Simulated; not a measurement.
# Collinear magnetic orders of 1 ML Ni on Ir(001), 3 substrate layers

Wanted: the moments of 1 ML Ni on Ir(001), 3 substrate layers and the energy of each order that was tried.

Program: an electronic-structure code. Level of theory: LDA; plane-wave spin-polarised DFT, collinear, PAW, self-consistent single point; PAW set soft_1. Results are calculated unless marked as measured.

## 1. The structure

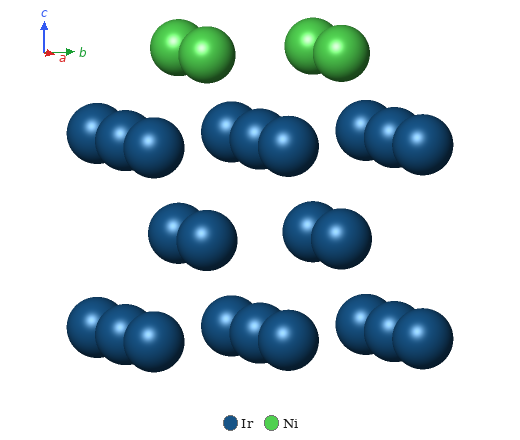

The starting structure, seen from the side, with the c axis up (iridium blue, nickel green). 2×2×1 cells are drawn. Some periodic images of atoms are drawn too.

The cell holds 4 atoms: 3 Ir and 1 Ni. Its edges and angles: a = 2.709 Å, b = 2.709 Å, c = 19.581 Å, α = 90.0°, β = 90.0°, γ = 90.0°. pseudomorphic film on a typed substrate lattice, hard-sphere layer spacings, unrelaxed, 14 A of vacuum. Vacuum lies along c.

## 2. Order 1, typed as ferro +

The first start has every moment pointing the same way.

The input, input.yaml:

```yaml
crystal:
  lattice:
    - [2.709068, 0.0, 0.0]
    - [0.0, 2.709068, 0.0]
    - [0.0, 0.0, 19.581081]
  atoms:
    - { symbol: Ir, position: [0.0, 0.0, 0.357488] }
    - { symbol: Ir, position: [0.5, 0.5, 0.455317] }
    - { symbol: Ir, position: [0.0, 0.0, 0.553146] }
    - { symbol: Ni, position: [0.5, 0.5, 0.642512], spin: 1.0 }
magnetization:
  spin_polarized: true
kpoints:
  mp_grid: { grid: [16, 16, 1] }
hamiltonian:
  xc: lda
  pseudopotentials: { kind: paw, paw: { folder: soft_1 }, xc_functional: pbe }
scf:
  occupations: { method: fermi_dirac, width: 0.1 }
  lower_state_search: "off"
checkpoint:
  write: ground.run
  compress: false
  write_wavefunctions: false
  write_every: 100000
```

Command:

```console
dft run input.yaml --threads 4 --pin off --max-ram 8192MiB --backend cpu --events-out ev --progress --plain --runs-dir out
```

Numbers of over 12 decimals in the logs are rounded to 6 here.

What it wrote:

```text
Engine: dft, aarch64-unknown-linux-gnu
Pseudopotentials: kind: paw
Pseudopotential: Ir, paw, valence charge 17, recommended cutoff 420 eV (normal), soft_1/Ir.paw
Pseudopotential: Ni, paw, valence charge 18, recommended cutoff 420 eV (normal), soft_1/Ni.paw
Functional definition: SPW92
  exchange = slater_x
  correlation = pw_c
Crystal: 4 atoms, lattice volume = 143.707 Å³
Basis set: ecut = 420 eV, 2869 PW (Γ)
Bands: 42, of which v1, the nominal top of the filled ones, is band 35 counted from 1 (34 counted from 0)
Symmetry: 8 space group operations
Space group: P4mm (ITA 99), of the structure as read, at distance tolerance 5.2e-5 Å
Magnetic group: BNS 99.163 (UNI 823), of the structure as read, at distance tolerance 5.2e-5 Å
k-points: 45 of 256
Non-local potential: Ir, projectors of the file, l = 0: 3, l = 1: 2, l = 2: 2, l = 3: 1
Non-local potential: Ni, projectors of the file, l = 0: 3, l = 1: 2, l = 2: 3, l = 3: 1
PAW form: soft (Blöchl's): semilocal exchange-correlation on the pseudo side does not see the compensation charge
PAW frozen core: Ir, regenerated for the run's functional, and the local potential with it (the file was generated under x = pbe(κ = 0.804, μ = 0.219515), c = pbe(β = 0.066725))
PAW frozen core: Ni, regenerated for the run's functional, and the local potential with it (the file was generated under x = pbe(κ = 0.804, μ = 0.219515), c = pbe(β = 0.066725))
PAW one-centre angular grid: Ir, 590 points (default); XC on 64 Gauss nodes
PAW one-centre angular grid: Ni, 590 points (default); XC on 64 Gauss nodes
Initial density: superposition of atomic densities (neutral atoms: chi_scale 0, normalization atom)
Starting moments: Σ|m| = 1 μB on 1 of 4 sites
Initial wavefunctions: pseudopotential atomic-orbital guess
Functional: x = slater, c = lda
SCF iter   1: F=—  HF=-40766.207882 eV  |F-HF|=—  |Δ(HF+E_count)|=         —  Δρ=9.09e-2 (↑2.99e-2 ↓9.09e-2)  dr2=5.33e1  dr2_m=1.50e0  M=0.115 μB ∫|m|=0.168 μB  β_m=0.30  ethr=3.10e-3  ⟨swp⟩=8.8  Hψ=18027  notcnv=0
preconditioner: auto → LDOS  [metal: Δε(μ)=0.016 eV  Ē_g=6.723 eV  σ=0.100 eV  W_gap=0.04  n_scr=34 (ndim 8)  ℏωp=18.8 eV  f_vac=0.540  D(μ)=4.09/eV (n_scr^D=14)]
spin=Collinear: LDOS preconditioning applied to the charge; magnetization (m = ρ↑ − ρ↓) channel mixes plain (no charge-response kernel on spin).
SCF iter   2: F=—  HF=-40764.322329 eV  |F-HF|=—  |Δ(HF+E_count)|=    1.89e0  Δρ=1.91e-2 (↑1.24e-2 ↓1.91e-2)  dr2=5.86e0  dr2_m=1.56e-1  M=0.484 μB ∫|m|=0.522 μB  β_m=0.30  ethr=3.10e-3  ⟨swp⟩=3.3  Hψ=8285  notcnv=0  defer=32
SCF iter   3: F=—  HF=-40764.036134 eV  |F-HF|=—  |Δ(HF+E_count)|=   2.86e-1  Δρ=7.01e-3 (↑7.01e-3 ↓5.98e-3)  dr2=1.89e-1  dr2_m=2.19e-2  M=0.573 μB ∫|m|=0.612 μB  β_m=0.30  ethr=3.10e-3  ⟨swp⟩=2.1  Hψ=4895  notcnv=0  defer=31
SCF iter   4: F=—  HF=-40764.015865 eV  |F-HF|=—  |Δ(HF+E_count)|=   2.03e-2  Δρ=3.92e-3 (↑3.83e-3 ↓3.92e-3)  dr2=3.04e-2  dr2_m=1.19e-2  M=0.576 μB ∫|m|=0.613 μB  β_m=0.30  ethr=2.74e-4  ⟨swp⟩=2.1  Hψ=6227  notcnv=0  defer=31
SCF iter   5: F=—  HF=-40764.018037 eV  |F-HF|=—  |Δ(HF+E_count)|=   2.17e-3  Δρ=4.81e-3 (↑4.81e-3 ↓2.38e-3)  dr2=1.74e-1  dr2_m=2.95e-3  M=0.592 μB ∫|m|=0.634 μB  β_m=1.00  ethr=4.40e-5  ⟨swp⟩=2.5  Hψ=5961  notcnv=0  defer=31
SCF iter   6: F=—  HF=-40764.017678 eV  |F-HF|=—  |Δ(HF+E_count)|=   3.59e-4  Δρ=1.93e-3 (↑1.31e-3 ↓1.93e-3)  dr2=3.91e-3  dr2_m=3.16e-3  M=0.562 μB ∫|m|=0.608 μB  β_m=0.30  ethr=4.40e-5  ⟨swp⟩=1.5  Hψ=3890  notcnv=0  defer=31
SCF iter   7: F=—  HF=-40764.017542 eV  |F-HF|=—  |Δ(HF+E_count)|=   1.36e-4  Δρ=1.75e-3 (↑1.75e-3 ↓9.73e-4)  dr2=6.03e-3  dr2_m=2.34e-3  M=0.556 μB ∫|m|=0.603 μB  β_m=0.30  ethr=5.66e-6  ⟨swp⟩=2.0  Hψ=5651  notcnv=0  defer=31
Mixer restart at iter 7: flushing history
spin-set hold released at iteration 7 (site moments contracting): the magnetisation degrees of freedom join the quasi-Newton model from the next iteration; the mixer history was flushed
SCF iter   8: F=—  HF=-40764.017748 eV  |F-HF|=—  |Δ(HF+E_count)|=   2.06e-4  Δρ=1.64e-3 (↑1.64e-3 ↓1.33e-3)  dr2=1.36e-3  dr2_m=2.87e-3  M=0.544 μB ∫|m|=0.589 μB  β_m=0.64  ethr=5.66e-6  ⟨swp⟩=1.1  Hψ=3829  notcnv=0  defer=31
SCF iter   9: F=—  HF=-40764.018680 eV  |F-HF|=—  |Δ(HF+E_count)|=   9.33e-4  Δρ=1.99e-3 (↑1.30e-3 ↓1.99e-3)  dr2=1.80e-3  dr2_m=3.55e-3  M=0.504 μB ∫|m|=0.546 μB  β_m=0.48  ethr=1.97e-6  ⟨swp⟩=2.0  Hψ=4639  notcnv=0  defer=31
[...]
SCF iter  17: F=—  HF=-40764.021497 eV  |F-HF|=—  |Δ(HF+E_count)|=   1.95e-5  Δρ=1.62e-4 (↑1.62e-4 ↓9.63e-5)  dr2=1.78e-4  dr2_m=1.70e-6  M=0.044 μB ∫|m|=0.047 μB  β_m=0.69  ethr=3.44e-7  ⟨swp⟩=2.0  Hψ=4687  notcnv=0  defer=31
SCF iter  18: F=—  HF=-40764.021509 eV  |F-HF|=—  |Δ(HF+E_count)|=   1.18e-5  Δρ=1.17e-4 (↑1.17e-4 ↓9.76e-5)  dr2=1.28e-4  dr2_m=1.48e-7  M=0.006 μB ∫|m|=0.006 μB  β_m=0.61  ethr=2.58e-7  ⟨swp⟩=2.3  Hψ=5137  notcnv=0  defer=31
SCF iter  19: F=—  HF=-40764.021500 eV  |F-HF|=—  |Δ(HF+E_count)|=   9.27e-6  Δρ=2.89e-5 (↑2.89e-5 ↓2.02e-5)  dr2=4.85e-7  dr2_m=7.54e-7  M=-0.030 μB ∫|m|=0.032 μB  β_m=0.61  ethr=1.86e-7  ⟨swp⟩=2.8  Hψ=6396  notcnv=0  defer=32
SCF iter  20: F=—  HF=-40764.021504 eV  |F-HF|=—  |Δ(HF+E_count)|=   4.72e-6  Δρ=3.32e-5 (↑3.32e-5 ↓1.96e-5)  dr2=1.11e-5  dr2_m=6.96e-8  M=-0.005 μB ∫|m|=0.006 μB  β_m=0.61  ethr=7.02e-10  ⟨swp⟩=4.5  Hψ=10261  notcnv=0  defer=32
SCF iter  21: F=—  HF=-40764.021504 eV  |F-HF|=—  |Δ(HF+E_count)|=   8.49e-8  Δρ=1.77e-5 (↑1.77e-5 ↓1.29e-5)  dr2=2.93e-6  dr2_m=1.11e-8  M=-0.001 μB ∫|m|=0.001 μB  β_m=0.67  ethr=7.02e-10  ⟨swp⟩=3.0  Hψ=7179  notcnv=0  defer=32
iter 22 did not close the SCF: its close was put off for a magnetic moment that had not settled (scf_convergence_deferred on its scf_iter line)
SCF iter  22: F=-40764.021505 eV  HF=-40764.021505 eV  |F-HF|=2.18e-9  |Δ(HF+E_count)|=   2.24e-8  Δρ=9.90e-7 (↑7.38e-7 ↓9.90e-7)  dr2=6.59e-9  dr2_m=3.19e-10  M=0.000 μB ∫|m|=0.000 μB  β_m=0.63  ethr=1.45e-10  ⟨swp⟩=2.2  Hψ=10201  notcnv=0
iter 23 did not close the SCF: its close was put off for a magnetic moment that had not settled (scf_convergence_deferred on its scf_iter line)
SCF iter  23: F=-40764.021504 eV  HF=-40764.021505 eV  |F-HF|=1.39e-8  |Δ(HF+E_count)|=   3.94e-9  Δρ=1.28e-6 (↑1.28e-6 ↓9.93e-7)  dr2=1.46e-8  dr2_m=9.99e-11  M=0.000 μB ∫|m|=0.000 μB  β_m=0.63  ethr=9.55e-12  ⟨swp⟩=1.1  Hψ=10325  notcnv=0
SCF iter  24: F=-40764.021505 eV  HF=-40764.021505 eV  |F-HF|=4.44e-10  |Δ(HF+E_count)|=  3.57e-10  Δρ=2.74e-7 (↑2.74e-7 ↓2.03e-7)  dr2=8.45e-10  dr2_m=2.10e-11  M=0.000 μB ∫|m|=0.000 μB  ethr=9.55e-12  ⟨swp⟩=1.2  Hψ=9235  notcnv=0
WARN: the starting moments were not kept: the SCF closed with an absolute magnetisation of 8.0e-5 μB, where they sum to 1 μB in size (1 site). That is at most 0.1 of that sum. Measured as dr2_m measures the in/out step, that magnetisation stands 9.3e-9 eV from none, at or under the dr2_threshold of 1.0e-7 eV: it is no larger than a step whose dr2_m would equal this threshold. The system may hold no moment; this SCF s [...]
SCF 1 converged in 24 iterations: F = -40764.021505 eV  dr2 = 8.45e-10
  greatest PAW one-centre occupation: 1.001 electrons in one spin orbital (limit 2), on the Ni atom at site 3 (counted from 0), in its partial waves of l = 1
SCF converged after 24 iterations
Magnetization: 0.0001 μB (34.5000 up, 34.5000 down)
Absolute magnetization: 0.0001 μB (∫|ρ↑−ρ↓|, with the PAW one-centre terms)
Spin contamination: 0.0000 ħ² per cell (⟨S²⟩ above its minimum at these occupations)
Per-site moments (μB) at R_I (Å): [(4.873745305392145e-6, 1.117490), (3.5723566822682346e-7, 1.117490), (1.3193506901120393e-5, 1.070246), (5.761251368026546e-5, 1.070246)]
Free energy (F): -40764.021505 eV
Harris-Foulkes:  -40764.021505 eV  (|F-HF|=4.44e-10)
Internal energy: -40763.813763 eV  (E = F + TS)
E sigma→0 (E₀):  -40763.917634 eV
Entropy (-TS):   -0.207741 eV (-51.935 meV/atom)
Fermi energy:    5.395261 eV
--- Per-component energies (eV) ---
  E_band       = -1765.663178
  E_kinetic    = 1955.003686
  E_local      = -81051.662503  (includes V_loc(G=0)·N_el)
  E_nonlocal   = 481.757452
  E_hartree    = 39610.679907
  E_xc         = -794.191257
  E_vxc        = -908.459663  (∫ρ·V_xc dr)
  E_paw        = -28575.294889  (= ΣΔE_a)
  E_vpaw       = -1463.662107  (= ΣTr[D̂ρ^β])
  E_aug_tail   = 0.001865  (compensation charges beyond the density's cutoff)
  E_ewald      = 27608.222805
  E_core_change = 1.669171  (= ΣΔE_core)
  E_smearing   = -0.207741  (= −TS)
  E_closure    = -0.000000  (closes the sum)
  Σ components = -40764.021505   (vs F -40764.021505, Δ=0.00e0)
```

Elapsed: 33 s, on 4 threads of Arm Neoverse V1, shared host; peak memory 0.64 GiB.

Site moment by atom:

```csv
atom,site moment (μB)
Ir1,0.0000
Ir2,0.0000
Ir3,0.0000
Ni4,0.0001
```

The run ends non-magnetic by the rule used here (no moment over 0.15 μB; the largest is 0.000).

## 3. Order 2, typed as antiferro q=(1/2,1/2,0) +−

Wavevectors q are in fractions of the reciprocal vectors of the first cell as typed.

Opposed moments come next; the k mesh has the same density, so that energies compare.

This order needs a doubled cell of 8 atoms.

input.yaml, the sections that differ from step 2:

```yaml
crystal:
  lattice:
    - [5.418136, 0.0, 0.0]
    - [2.709068, 2.709068, 0.0]
    - [0.0, 0.0, 19.581081]
  atoms:
    - { symbol: Ir, position: [0.0, 0.0, 0.357488] }
    - { symbol: Ir, position: [0.5, 0.0, 0.357488] }
    - { symbol: Ir, position: [0.0, 0.5, 0.455317] }
    - { symbol: Ir, position: [0.5, 0.5, 0.455317] }
    - { symbol: Ir, position: [0.0, 0.0, 0.553146] }
    - { symbol: Ir, position: [0.5, 0.0, 0.553146] }
    - { symbol: Ni, position: [0.0, 0.5, 0.642512], spin: 1.0 }
    - { symbol: Ni, position: [0.5, 0.5, 0.642512], spin: -1.0 }
kpoints:
  mp_grid: { grid: [8, 16, 1] }
# magnetization, hamiltonian, scf, checkpoint: as in step 2
```

What it wrote:

```text
[...]
Crystal: 8 atoms, lattice volume = 287.413 Å³
Basis set: ecut = 420 eV, 5633 PW (Γ)
Bands: 84, of which v1, the nominal top of the filled ones, is band 69 counted from 1 (68 counted from 0)
[... 1 set-up line left out ...]
[...]
k-points: 25 of 128
[...]
Starting moments: Σ|m| = 2 μB on 2 of 8 sites
Starting magnetic order: antiferromagnet; a translation exchanges its spin sublattices: spin-degenerate at every k-point
[...]
SCF iter   1: F=—  HF=-81532.425653 eV  |F-HF|=—  |Δ(HF+E_count)|=         —  Δρ=6.76e-2 (↑6.76e-2 ↓6.76e-2)  dr2=1.07e2  dr2_m=2.97e0  M=0.000 μB ∫|m|=0.294 μB  β_m=0.30  ethr=3.10e-3  ⟨swp⟩=8.0  Hψ=9441  notcnv=0  defer=30
[...]
SCF iter  18: F=-81528.043009 eV  HF=-81528.043009 eV  |F-HF|=1.83e-9  |Δ(HF+E_count)|=   3.32e-9  Δρ=2.83e-7 (↑2.83e-7 ↓2.82e-7)  dr2=2.46e-9  dr2_m=5.71e-11  M=0.000 μB ∫|m|=0.000 μB  ethr=1.62e-11  ⟨swp⟩=1.4  Hψ=6066  notcnv=0
[...]
SCF 1 converged in 18 iterations: F = -81528.043009 eV  dr2 = 2.46e-9
[...]
SCF converged after 18 iterations
Magnetization: 0.0000 μB (69.0000 up, 69.0000 down)
Absolute magnetization: 0.0000 μB (∫|ρ↑−ρ↓|, with the PAW one-centre terms)
[...]
Per-site moments (μB) at R_I (Å): [(3.738840354642428e-19, 1.117490), (-3.7387018149849164e-19, 1.117490), (-4.4111715723364486e-7, 1.117490), (4.4111715723364486e-7, 1.117490), (4.9685832572821117e-17, 1.070246), (-4.9685877696725124e-17, 1.070246), (-4.733550404541336e-6, 1.070246), (4.733550404541336e-6, 1.070246)]
Free energy (F): -81528.043009 eV
[...]
Internal energy: -81527.627527 eV  (E = F + TS)
E sigma→0 (E₀):  -81527.835268 eV
Entropy (-TS):   -0.415482 eV (-51.935 meV/atom)
Fermi energy:    5.395278 eV
[...]
```

The job ended after 29 s (4 threads; peak memory 1.1 GiB).

The site moment vanishes on all atoms.

The run ends non-magnetic by the rule used here (no moment over 0.15 μB; the largest is 0.000).

## 4. What came out

```yaml
lowest_state_found: non-magnetic
starts_that_kept_a_moment: 0 of 2
```

None of the 2 starts keeps a moment, so these runs find no magnetism at this level; orders in larger cells may still exist. The runs' energies spread over under 0.001 meV an atom.

Caveats: Only free energies at a smearing of 0.1 eV are compared; with states at the Fermi level the differences shift at zero width. Only the starts of this study were tried; further patterns, canted and longer-period orders are not in the ranking. The program's own search for lower states was off in the run that this rests on.

[Logs and program files are shortened in this print: banners, set-up blocks, solver, clock and traceback lines can be left out without a mark of their own.]

[Logs are printed without paths, hosts, clocks, repeated set-up lines and the standing remarks that a program may print on its own settings, such as how far it seeks lower states.]

[Hosts, paths, dates, database ids (printed as entryN), source tags and the programs' standing remarks are cut or masked in the printed files.]

[Where a cell is said to come from a database of computed structures, the database is the Materials Project.]
